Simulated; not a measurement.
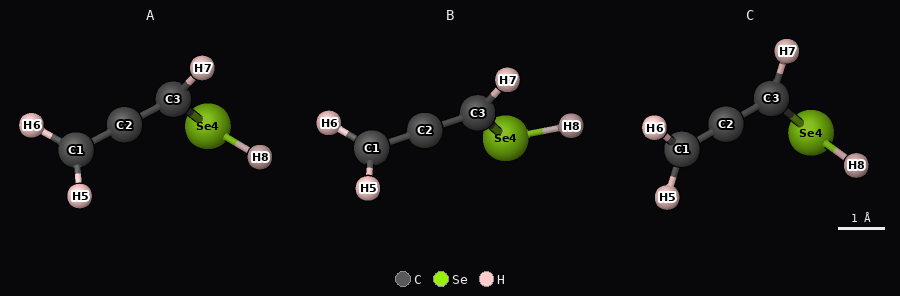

3 geometries from one relaxation of C₃H₄Se, in shuffled order. A ball-and-stick model, seen at a tilt.

The run was meant to prepare an end point of a later path (hydrogen shift) calculation, from a guessed geometry; whether the relaxed structure still is that end point isn't judged here.

Computed with an electronic-structure code, UKS PBE/def2-SVP. Set-up: collinear spin; force threshold 0.02 eV/Å; at most 50 steps.

Order the frames from highest to lowest energy.

Answer. C, A, B. They are steps 0, 5, 20, at +261.2 kJ/mol, +14.4 kJ/mol relative to the last. H8 moves most after the best rigid fit: 1.17 Å. By element the largest moves are H 1.17 Å, C 0.39 Å, Se 0.17 Å. Among the contacts that change: C1–C2 1.238 → 1.318 Å, Se4–H8 1.559 → 1.486 Å, C3–Se4 1.892 → 1.929 Å, C2–C3 1.281 → 1.317 Å. Among the angles between lasting bonds that change: C3–Se4–H8 88.3° → 94.0°, H5–C1–H6 114.4° → 116.9°, C2–C1–H6 124.0° → 121.6°. Among other motions, groups turn about C3–Se4 by about 70°. Over 17 accepted moves (20 points after the start) the energy falls by 261.2 kJ/mol. Largest force component: 6.3 eV/Å at the start, 0.013 eV/Å at the end. The line search rejected the trial steps at points 8, 12, 16 of the run, counted from 0. The forces were under the threshold at step 13 (counted from 0), but the run went on from there.

The PBE/def2-SVP relaxation behind this (8 atoms in its input) took 40 s of wall time on 2 threads of Intel Xeon Platinum 8488C (Sapphire Rapids), with a peak memory of 0.23 GiB. Launch command: `dft run input.yaml --threads 2 --pin off --max-ram 3072MiB --backend cpu --events-out ev --progress --plain --runs-dir out`. The host was shared, so the time is rough. The program was a development build.
